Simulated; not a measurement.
# Mg2C: from a guess to a relaxed structure, part 3 of 3

Where does this trial cell of Mg2C go when cell and atoms are let free?

DFT PBE+D3(BJ), scalar-relativistic, plane waves, PAW. Earlier steps stand in the parts before.

## Step 6: Final relaxation

The end of the coarse run is made exact in the group found at a tolerance of 0.06 Å and reduced to its primitive cell.

File input.yaml:

```yaml
crystal:
  lattice:
    - [3.4563652547, 0.0, 0.0]
    - [-1.7281826274, 2.9933001153, 0.0]
    - [0.0, 0.0, 4.6993855777]
  atoms:
    - { symbol: Mg, position: [0.3333333333, 0.6666666667, 0.7938347296] }
    - { symbol: Mg, position: [0.6666666667, 0.3333333333, 0.2061652704] }
    - { symbol: C, position: [0.0, 0.0, 0.0] }
basis:
  ecutwfc: 420
kpoints:
  mp_grid: { grid: [18, 18, 10] }
hamiltonian:
  xc: pbe
  dispersion: d3bj
scf:
  occupations: { method: gaussian, width: 0.1 }
output:
  forces: true
  stress: true
  eigenvalues: true
  write_density: true
  write_potential: true
  elf: true
  volumetric_format: npy
relax:
  adjacent_minimum: "off"
  f_tol: 0.01
  max_steps: 80
  cell: { stress_tol: 0.05 }
```

Run with:

```console
dft run input.yaml --threads 1 --pin off --max-ram 2048MiB --backend cpu --events-out ev --progress --plain --runs-dir out
```

Standard output:

```text
Warning: RAYON_NUM_THREADS=1 ignored (pool sized by the plan → 1); use --threads N
Engine: dft, x86_64-unknown-linux-gnu
Pseudopotentials: kind: paw
Pseudopotential: Mg, paw, valence charge 10, recommended cutoff 420 eV (normal), Mg.paw
Pseudopotential: C, paw, valence charge 4, recommended cutoff 420 eV (normal), C.paw
Functional definition: PBE
  parameter kappa = 0.804
  parameter beta = 0.06672455060314922
  exchange = pbe_x(kappa = kappa, mu = beta*pi^2/3)
  correlation = pbe_c(beta = beta)
Crystal: 3 atoms, lattice volume = 48.620 Å³
Basis set: ecut = 420 eV, 945 PW (Γ), exchange–correlation on 48×48×64 points (8 copies of the dense FFT grid, shifted against one another)
Bands: 16, of which v1, the nominal top of the filled ones, is band 12 counted from 1 (11 counted from 0)
Symmetry: 12 space group operations
Space group: P-3m1 (ITA 164), of the structure as read, at distance tolerance 3.6e-5 Å
k-points: 330 of 3240
Non-local potential: Mg, projectors of the file, l = 0: 3, l = 1: 2, l = 2: 1
Non-local potential: C, projectors of the file, l = 0: 2, l = 1: 2, l = 2: 1
PAW form: soft (Blöchl's): semilocal exchange-correlation on the pseudo side does not see the compensation charge
PAW one-centre angular grid: Mg, 110 points (default); XC on 64 Gauss nodes
PAW one-centre angular grid: C, 110 points (default); XC on 64 Gauss nodes
Initial density: superposition of atomic densities (neutral atoms: chi_scale 0, normalization atom), corrected by the library's trained network
Initial wavefunctions: pseudopotential atomic-orbital guess
Functional: x = pbe(κ = 0.804, μ = 0.2195149727645171), c = pbe(β = 0.06672455060314922)
SCF iter   1: F=—  HF=-4097.684746 eV  |F-HF|=—  |Δ(HF+E_count)|=         —  Δρ=2.02e-3  dr2=3.37e-3  ethr=1.77e-3  ⟨swp⟩=5.0  Hψ=25126  notcnv=0
preconditioner: auto → none  [metal: Δε(μ)=0.014 eV  Ē_g=8.399 eV  σ=0.100 eV  W_gap=0.08  n_scr=8 (ndim 8)  ℏωp=15.1 eV  f_vac=0.000  D(μ)=1.16/eV (n_scr^D=2)  sad-step TF]
SCF iter   2: F=—  HF=-4097.684047 eV  |F-HF|=—  |Δ(HF+E_count)|=   6.99e-4  Δρ=1.29e-3  dr2=1.81e-3  ethr=1.40e-5  ⟨swp⟩=2.0  Hψ=10066  notcnv=0
SCF iter   3: F=—  HF=-4097.683867 eV  |F-HF|=—  |Δ(HF+E_count)|=   1.80e-4  Δρ=6.45e-4  dr2=2.72e-4  ethr=7.56e-6  ⟨swp⟩=3.0  Hψ=8632  notcnv=0
SCF iter   4: F=—  HF=-4097.683797 eV  |F-HF|=—  |Δ(HF+E_count)|=   7.07e-5  Δρ=2.25e-4  dr2=1.22e-5  ethr=1.13e-6  ⟨swp⟩=2.4  Hψ=8578  notcnv=0
SCF iter   5: F=—  HF=-4097.683777 eV  |F-HF|=—  |Δ(HF+E_count)|=   2.01e-5  Δρ=7.15e-5  dr2=9.62e-7  ethr=5.08e-8  ⟨swp⟩=2.0  Hψ=8832  notcnv=0
SCF iter   6: F=-4097.683776 eV  HF=-4097.683776 eV  |F-HF|=3.28e-8  |Δ(HF+E_count)|=   4.64e-7  Δρ=1.01e-5  dr2=1.88e-8  ethr=4.17e-10  ⟨swp⟩=6.1  Hψ=35118  notcnv=0
SCF 1 converged in 6 iterations: F = -4097.683776 eV  dr2 = 1.88e-8
relax step   1: F+E_penalty+E_count = -4097.68377619 eV  Δ(F+E_penalty+E_count) = +0.000e0 eV  max|allowed force component| = 1.390e-1 eV/Å  Δτ_max = 0.0000 Å  P = +0.052 GPa  Ω = 48.620 Å³  (6 SCF iters, dr2 threshold 1.00e-7 eV, accepted)
Crystal: 3 atoms, lattice volume = 49.410 Å³
Initial density: handed on by an earlier stage of this run
Initial wavefunctions: those handed on with the density
iter 1 solved again at ethr=2.74e-5 eV; its pass at ethr=3.10e-3 eV (dr2=6.58e-3 eV) is discarded
SCF iter   1: F=—  HF=-4097.688234 eV  |F-HF|=—  |Δ(HF+E_count)|=         —  Δρ=2.46e-3  dr2=6.11e-3  ethr=2.74e-5  ⟨swp⟩=1.4  Hψ=32043  notcnv=0
preconditioner: auto → none  [metal: Δε(μ)=0.003 eV  Ē_g=8.373 eV  σ=0.100 eV  W_gap=0.02  n_scr=8 (ndim 8)  ℏωp=14.9 eV  f_vac=0.000  D(μ)=1.14/eV (n_scr^D=2)]
SCF iter   2: F=—  HF=-4097.687251 eV  |F-HF|=—  |Δ(HF+E_count)|=   9.83e-4  Δρ=8.03e-4  dr2=2.62e-4  ethr=2.55e-5  ⟨swp⟩=1.7  Hψ=5641  notcnv=0
SCF iter   3: F=—  HF=-4097.687246 eV  |F-HF|=—  |Δ(HF+E_count)|=   4.71e-6  Δρ=4.52e-4  dr2=3.86e-5  ethr=1.09e-6  ⟨swp⟩=1.1  Hψ=5302  notcnv=0
iter 4 did not close the SCF: its close was put off for the readings that it lacked (scf_convergence_deferred on its scf_iter line)
SCF iter   4: F=-4097.687266 eV  HF=-4097.687266 eV  |F-HF|=1.10e-7  |Δ(HF+E_count)|=   1.99e-5  Δρ=3.34e-5  dr2=2.20e-7  ethr=1.61e-7  ⟨swp⟩=2.1  Hψ=6807  notcnv=0
iter 5 did not close the SCF: its close was put off for the readings that it lacked (scf_convergence_deferred on its scf_iter line)
SCF iter   5: F=-4097.687266 eV  HF=-4097.687266 eV  |F-HF|=2.01e-8  |Δ(HF+E_count)|=   2.52e-7  Δρ=5.83e-6  dr2=2.70e-8  ethr=9.17e-10  ⟨swp⟩=2.2  Hψ=9043  notcnv=0
SCF iter   6: F=-4097.687266 eV  HF=-4097.687266 eV  |F-HF|=4.25e-10  |Δ(HF+E_count)|=   5.99e-9  Δρ=1.30e-6  dr2=7.24e-10  ethr=1.12e-10  ⟨swp⟩=5.0  Hψ=28569  notcnv=0
SCF 2 converged in 6 iterations: F = -4097.687266 eV  dr2 = 7.24e-10
relax step   2: F+E_penalty+E_count = -4097.68726635 eV  Δ(F+E_penalty+E_count) = -3.490e-3 eV  max|allowed force component| = 5.305e-3 eV/Å  Δτ_max = 0.0276 Å  P = -0.210 GPa  Ω = 49.410 Å³  energy of the carried Pulay correction = -4.884e-4 eV  (6 SCF iters, dr2 threshold 3.00e-7 eV, accepted)
Crystal: 3 atoms, lattice volume = 49.035 Å³
iter 1 solved again at ethr=2.60e-6 eV; its pass at ethr=3.10e-3 eV (dr2=6.25e-4 eV) is discarded
SCF iter   1: F=—  HF=-4097.688776 eV  |F-HF|=—  |Δ(HF+E_count)|=         —  Δρ=7.86e-4  dr2=6.16e-4  ethr=2.60e-6  ⟨swp⟩=2.0  Hψ=30776  notcnv=0
preconditioner: auto → none  [metal: Δε(μ)=0.006 eV  Ē_g=8.378 eV  σ=0.100 eV  W_gap=0.03  n_scr=8 (ndim 8)  ℏωp=15.0 eV  f_vac=0.000  D(μ)=1.16/eV (n_scr^D=2)]
SCF iter   2: F=—  HF=-4097.688714 eV  |F-HF|=—  |Δ(HF+E_count)|=   6.21e-5  Δρ=2.65e-4  dr2=2.02e-5  ethr=2.57e-6  ⟨swp⟩=1.6  Hψ=5513  notcnv=0
SCF iter   3: F=—  HF=-4097.688702 eV  |F-HF|=—  |Δ(HF+E_count)|=   1.11e-5  Δρ=1.36e-4  dr2=5.65e-6  ethr=8.43e-8  ⟨swp⟩=2.3  Hψ=7891  notcnv=0
iter 4 did not close the SCF: its close was put off for the readings that it lacked (scf_convergence_deferred on its scf_iter line)
SCF iter   4: F=-4097.688705 eV  HF=-4097.688705 eV  |F-HF|=6.02e-9  |Δ(HF+E_count)|=   2.53e-6  Δρ=1.13e-5  dr2=5.62e-8  ethr=2.35e-8  ⟨swp⟩=2.1  Hψ=6123  notcnv=0
iter 5 did not close the SCF: its close was put off for the readings that it lacked (scf_convergence_deferred on its scf_iter line)
SCF iter   5: F=-4097.688705 eV  HF=-4097.688705 eV  |F-HF|=1.86e-10  |Δ(HF+E_count)|=   1.93e-8  Δρ=1.21e-6  dr2=4.27e-10  ethr=2.34e-10  ⟨swp⟩=2.1  Hψ=7151  notcnv=0
SCF iter   6: F=-4097.688705 eV  HF=-4097.688705 eV  |F-HF|=4.55e-12  |Δ(HF+E_count)|=  9.28e-11  Δρ=2.28e-7  dr2=1.01e-11  ethr=1.78e-12  ⟨swp⟩=4.8  Hψ=27097  notcnv=0
SCF 3 converged in 6 iterations: F = -4097.688705 eV  dr2 = 1.01e-11
relax step   3: F+E_penalty+E_count = -4097.68870499 eV  Δ(F+E_penalty+E_count) = -1.439e-3 eV  max|allowed force component| = 6.679e-4 eV/Å  Δτ_max = 0.0056 Å  P = -0.085 GPa  Ω = 49.035 Å³  energy of the carried Pulay correction = -2.578e-4 eV  (6 SCF iters, dr2 threshold 3.00e-7 eV, accepted)
[... 14 lines left out ...]
relax step   4: F+E_penalty+E_count = -4097.68937541 eV  Δ(F+E_penalty+E_count) = -6.704e-4 eV  max|allowed force component| = 7.600e-3 eV/Å  Δτ_max = 0.0050 Å  P = -0.075 GPa  Ω = 48.725 Å³  energy of the carried Pulay correction = -6.575e-5 eV  (6 SCF iters, dr2 threshold 2.13e-7 eV, accepted)
[... 11 lines left out ...]
relax step   5: F+E_penalty+E_count = -4097.68943410 eV  Δ(F+E_penalty+E_count) = -5.869e-5 eV  max|allowed force component| = 5.311e-3 eV/Å  Δτ_max = 0.0004 Å  P = +0.049 GPa  Ω = 48.646 Å³  energy of the carried Pulay correction = -1.656e-5 eV  (6 SCF iters, accepted)
[... 11 lines left out ...]
relax step   6: F+E_penalty+E_count = -4097.68943201 eV  Δ(F+E_penalty+E_count) = +2.090e-6 eV  max|allowed force component| = 3.467e-5 eV/Å  Δτ_max = 0.0004 Å  P = +0.001 GPa  Ω = 48.659 Å³  energy of the carried Pulay correction = -2.482e-5 eV  (6 SCF iters, accepted)
Initial wavefunctions: pseudopotential atomic-orbital guess (no wavefunctions were taken with the density)
iter 1 solved again at ethr=1.01e-7 eV; its pass at ethr=3.10e-3 eV (dr2=2.43e-5 eV) is discarded
SCF iter   1: F=—  HF=-4097.689592 eV  |F-HF|=—  |Δ(HF+E_count)|=         —  Δρ=5.08e-5  dr2=8.80e-8  ethr=1.01e-7  ⟨swp⟩=3.2  Hψ=39230  notcnv=0
preconditioner: auto → none  [metal: Δε(μ)=0.005 eV  Ē_g=8.396 eV  σ=0.100 eV  W_gap=0.03  n_scr=8 (ndim 8)  ℏωp=15.1 eV  f_vac=0.000  D(μ)=1.21/eV (n_scr^D=8)]
SCF iter   2: F=—  HF=-4097.689591 eV  |F-HF|=—  |Δ(HF+E_count)|=   7.80e-7  Δρ=2.57e-5  dr2=2.08e-8  ethr=3.67e-10  ⟨swp⟩=2.0  Hψ=8598  notcnv=0
SCF iter   3: F=—  HF=-4097.689592 eV  |F-HF|=—  |Δ(HF+E_count)|=   1.16e-6  Δρ=2.07e-6  dr2=1.10e-9  ethr=8.69e-11  ⟨swp⟩=2.0  Hψ=6618  notcnv=0
iter 4 did not close the SCF: its close was put off for the readings that it lacked (scf_convergence_deferred on its scf_iter line)
SCF iter   4: F=-4097.689592 eV  HF=-4097.689592 eV  |F-HF|=1.55e-11  |Δ(HF+E_count)|=   3.42e-9  Δρ=3.27e-7  dr2=2.67e-11  ethr=4.57e-12  ⟨swp⟩=2.0  Hψ=8570  notcnv=0
iter 5 did not close the SCF: its close was put off for the readings that it lacked (scf_convergence_deferred on its scf_iter line)
SCF iter   5: F=-4097.689592 eV  HF=-4097.689592 eV  |F-HF|=9.09e-12  |Δ(HF+E_count)|=  1.55e-11  Δρ=1.41e-7  dr2=5.81e-12  ethr=1.00e-12  ⟨swp⟩=1.0  Hψ=5280  notcnv=0
SCF iter   6: F=-4097.689592 eV  HF=-4097.689592 eV  |F-HF|=0.00e0  |Δ(HF+E_count)|=  1.09e-11  Δρ=4.45e-8  dr2=1.44e-13  ethr=1.00e-12  ⟨swp⟩=4.0  Hψ=22478  notcnv=0
SCF 7 converged in 6 iterations: F = -4097.689592 eV  dr2 = 1.44e-13
relax step   7: F+E_penalty+E_count = -4097.68959197 eV  Δ(F+E_penalty+E_count) = -1.600e-4 eV  max|allowed force component| = 2.163e-5 eV/Å  Δτ_max = 0.0000 Å  P = +0.006 GPa  Ω = 48.659 Å³  stress off target by 2.14e-2 GPa  SCF on the basis re-selected at this cell (its energy is not comparable with the rows above)  (6 SCF iters)
basis re-selected at this cell: Δ(F+E_penalty+E_count) = -1.600e-4 eV, ΔP = +0.005 GPa vs the last step (what re-selecting the basis moved, of the pressure what is left beyond the Pulay correction that the steps carried, after the strain that the cell walked since its last selection, with what the two solves' SCF thresholds leave and, on support functions, any second-order correction that the steps lacked; it is no measure of the basis error at this ecutwfc). This SCF's stress stands 2.14e-2 GPa from its target on what of the cell is left free (relax.cell.stress_tol is 5.00e-2 GPa) and its largest allowed force component is 2.16e-5 eV/Å (relax.f_tol is 1.00e-2 eV/Å): within both
SCF converged after 6 iterations
Free energy (F): -4097.689592 eV
Harris-Foulkes:  -4097.689592 eV  (|F-HF|=0.00e0)
Internal energy: -4097.683524 eV  (E = F + TS)
E sigma→0 (E₀):  -4097.686558 eV
Entropy (-TS):   -0.006068 eV (-2.023 meV/atom)
Fermi energy:    6.167442 eV
--- Per-component energies (eV) ---
  E_band       = -683.304356
  E_kinetic    = 237.987030
  E_local      = -3411.823497  (includes V_loc(G=0)·N_el)
  E_nonlocal   = 217.678549
  E_hartree    = 1233.247873
  E_xc         = -105.934222
  E_vxc        = -134.247167  (∫ρ·V_xc dr)
  E_paw        = -682.174598  (= ΣΔE_a)
  E_vpaw       = -59.395014  (= ΣTr[D̂ρ^β])
  E_aug_tail   = 0.000001  (compensation charges beyond the density's cutoff)
  E_ewald      = -1585.908620
  E_disp       = -0.756040  (pairwise vdW)
  E_smearing   = -0.006068  (= −TS)
  E_closure    = 0.000000  (closes the sum)
  Σ components = -4097.689592   (vs F -4097.689592, Δ=0.00e0)
--- Forces (eV/Å), atoms counted from 1 ---
  atom   1  Mg    -0.00000000     0.00000000    -0.00002163
  atom   2  Mg     0.00000000    -0.00000000     0.00002163
  atom   3  C      0.00000000     0.00000000     0.00000000
  max |Σ_I F_I| component: 9.25e-18 eV/Å
--- Stress (GPa, compression-positive) ---
        0.019092      -0.000000       0.000000
       -0.000000       0.019092       0.000000
       -0.000000      -0.000000      -0.021444
  P = ⅓ Tr σ = 0.0056 GPa (0.056 kbar)
--- Band table (eV; the first three rows and the last of 330) ---
  k-point 0: bands = ["-68.7641", "-68.7522", "-35.6046", "-35.5442", "-35.4883", "-35.4883", "-35.4641", "-35.4641", "-4.4573", "3.9354", "4.0779", "6.4023", "6.4023", "11.8542", "14.1564", "14.3187"]
  k-point 1: bands = ["-68.7641", "-68.7523", "-35.6040", "-35.5449", "-35.4882", "-35.4882", "-35.4642", "-35.4642", "-4.4345", "3.0828", "5.0284", "6.4075", "6.4075", "11.8185", "14.1389", "14.3646"]
  k-point 2: bands = ["-68.7639", "-68.7524", "-35.6023", "-35.5467", "-35.4879", "-35.4879", "-35.4645", "-35.4645", "-4.3729", "2.2989", "6.1002", "6.4208", "6.4208", "11.6698", "14.1395", "14.4976"]
  k-point 329: bands = ["-68.7576", "-68.7576", "-35.5806", "-35.5806", "-35.5025", "-35.4757", "-35.4757", "-35.4655", "-2.4734", "3.1548", "3.1548", "4.5861", "7.2330", "7.2330", "12.5427", "14.3956"]
--- Relaxed structure (6 steps of the walk, 6 accepted, 1 SCFs on fresh bases) ---
  F+E_penalty+E_count = -4097.68959197 eV   max|allowed force component| = 2.163e-5 eV/Å   (the final SCF, on the basis selected at the relaxed cell)
  cell:  # Å, volume = 48.6594 Å³
    - [3.488108757581442, 2.9132624307710415e-11, 3.008651761096835e-29]
    - [-1.7440543788159506, 3.020790795213938, -1.5045677419495976e-29]
    - [4.090677449793004e-29, -3.462635891559341e-33, 4.618023353287381]
  atoms:
    - { symbol: Mg, position: [0.3333333333333333, 0.6666666666666667, 0.7974509349609524] }
    - { symbol: Mg, position: [0.6666666666666666, 0.33333333333333337, 0.20254906503904768] }
    - { symbol: C, position: [4.73579363811483e-35, 2.2340749314768028e-36, 3.3735033418337674e-80] }
```

Run time: 42 s. Hardware: 1 thread of Intel Xeon 6975P-C (Granite Rapids), shared host; peak memory 0.53 GiB.

Step by step:

```csv
step,energy from step 1 (eV/cell),largest force component (eV/Å),pressure (GPa),volume (Å³)
1,0.0000,0.1390,0.05,48.62
2,-0.0035,0.0053,-0.21,49.41
3,-0.0049,0.0007,-0.08,49.04
4,-0.0056,0.0076,-0.07,48.73
5,-0.0057,0.0053,0.05,48.65
6,-0.0057,0.0000,0.00,48.66
7,-0.0058,0.0000,0.01,48.66
```

Step 1 is the start. Step 7 repeats the geometry before it on a plane-wave basis chosen anew for that cell, so its energy need not be comparable with the rows above.

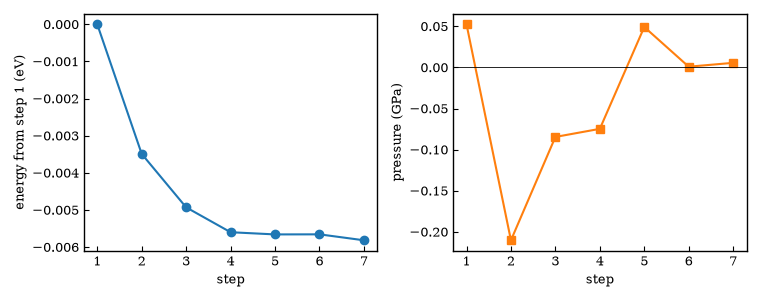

Energy and pressure along the relaxation.

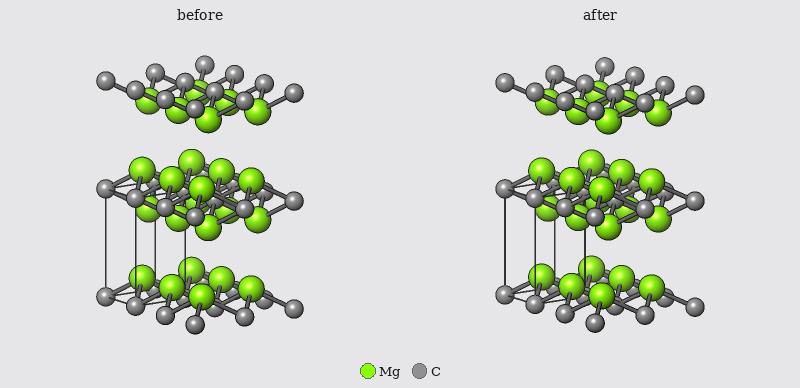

Before and after, at one scale.

|  | before | after | change |
| --- | --- | --- | --- |
| a (Å) | 3.456 | 3.488 | +0.9 % |
| b (Å) | 3.456 | 3.488 | +0.9 % |
| c (Å) | 4.699 | 4.618 | -1.7 % |
| volume (Å³/atom) | 16.21 | 16.22 | +0.1 % |
| shortest distance (Å) | 2.218 | 2.220 | +0.1 % |
| space group (0.01 Å) | P-3m1 | P-3m1 | same |

The run keeps the 12 symmetry operations of the start, so it could not have lowered the symmetry.

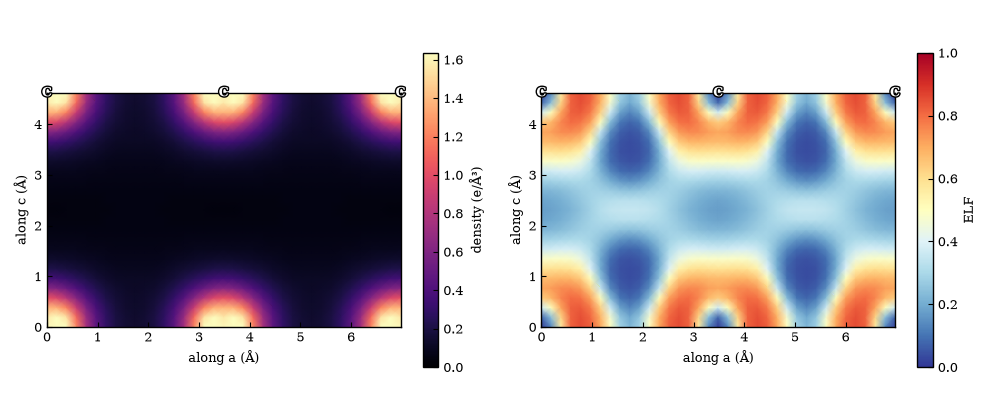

Density (left) and ELF (right) in a lattice plane of the grid's cell (edges 3.49 and 4.62 Å, at 0.000 of the third edge), which holds C. Only atoms in the plane are labelled. Both are smooth fields of the valence electrons: close to the nuclei they are not physical.

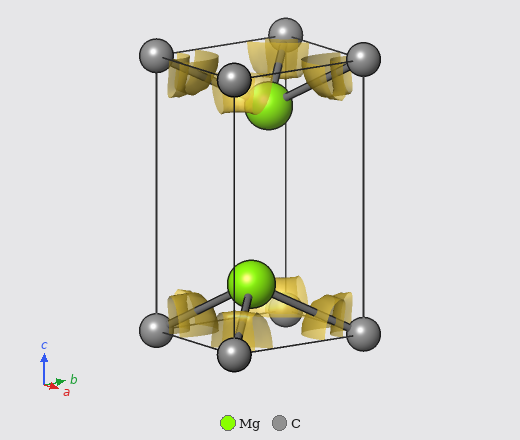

Surface of ELF = 0.79, drawn in one cell.

Outside the cores ELF peaks at 0.85 beside C, off the lines to its neighbours, 0.8 Å from C; 0.85 on the C–Mg line, 0.8 Å from C.

## Step 7: Changing settings: xc_grid 2, preconditioner kerker

File input.yaml:

```yaml
crystal:
  lattice:
    - [3.4881087576, 0.0, 0.0]
    - [-1.7440543788, 3.0207907952, 0.0]
    - [0.0, 0.0, 4.6180233533]
  atoms:
    - { symbol: Mg, position: [0.3333333333, 0.6666666667, 0.797450935] }
    - { symbol: Mg, position: [0.6666666667, 0.3333333333, 0.202549065] }
    - { symbol: C, position: [0.0, 0.0, 0.0] }
basis:
  ecutwfc: 420
  xc_grid: 2
kpoints:
  mp_grid: { grid: [18, 18, 10] }
hamiltonian:
  xc: pbe
  dispersion: d3bj
scf:
  occupations: { method: gaussian, width: 0.1 }
  mixing: { preconditioner: kerker }
output:
  forces: true
  eigenvalues: true
  stress: true
```

Run with:

```console
dft run input.yaml --threads 1 --pin off --max-ram 2048MiB --backend cpu --events-out ev --progress --plain --runs-dir out
```

Standard output, shortened:

```text
Warning: RAYON_NUM_THREADS=1 ignored (pool sized by the plan → 1); use --threads N
[...]
Pseudopotentials: kind: paw
Pseudopotential: Mg, paw, valence charge 10, recommended cutoff 420 eV (normal), Mg.paw
Pseudopotential: C, paw, valence charge 4, recommended cutoff 420 eV (normal), C.paw
Functional definition: PBE
[...]
Crystal: 3 atoms, lattice volume = 48.659 Å³
[...]
  atom   3  C     -0.00000000     0.00000000     0.00000000
[...]
--- Stress (GPa, compression-positive) ---
        0.018933       0.000000      -0.000000
        0.000000       0.018933       0.000000
       -0.000000       0.000000      -0.021584
  P = ⅓ Tr σ = 0.0054 GPa (0.054 kbar)
--- Band table (eV; the first three rows and the last of 330) ---
  k-point 0: bands = ["-68.7644", "-68.7525", "-35.6049", "-35.5445", "-35.4886", "-35.4886", "-35.4643", "-35.4643", "-4.4573", "3.9354", "4.0779", "6.4023", "6.4023", "11.8542", "14.1563", "14.3186"]
[...]
```

It took 5.2 s on 1 thread of Intel Xeon 6975P-C (Granite Rapids), shared host; peak memory 0.49 GiB.

```tsv
run	ending	energy change	pressure (GPa)	gap (eV)	force (eV/Å)	cycles	time
step 6	converged	0	0.0	0.00	0.00	-	42 s
variant	converged	0.0 meV/atom	0.0	0.00	0.00	7	5.2 s
```

Same state: the changed mixing leaves the energy within 0.5 meV/atom.

## Step 8: Outcome

What follows sums up all 3 parts. Changes of volume or cell count from the first structure of part 1.

| quantity | value |
| --- | --- |
| symmetry at the end (tolerance 0.05 Å) | space group P-3m1 (No. 164) |
| conventional cell | a = 3.488 Å, b = 3.488 Å, c = 4.618 Å, α = 90.00°, β = 90.00°, γ = 120.00° |
| volume | 16.22 Å³/atom |
| energy over the elements | +0.53 eV/atom |
| gap on the mesh | none (metal) |

The space group P-3m1 (No. 164) is kept, and the volume per atom grows by 34.3 % from the first guess. With a positive formation energy it can't be a ground state. No finished test with a distortion of lower symmetry is shown, so the end may be a saddle point. Other magnetic orders were not searched.
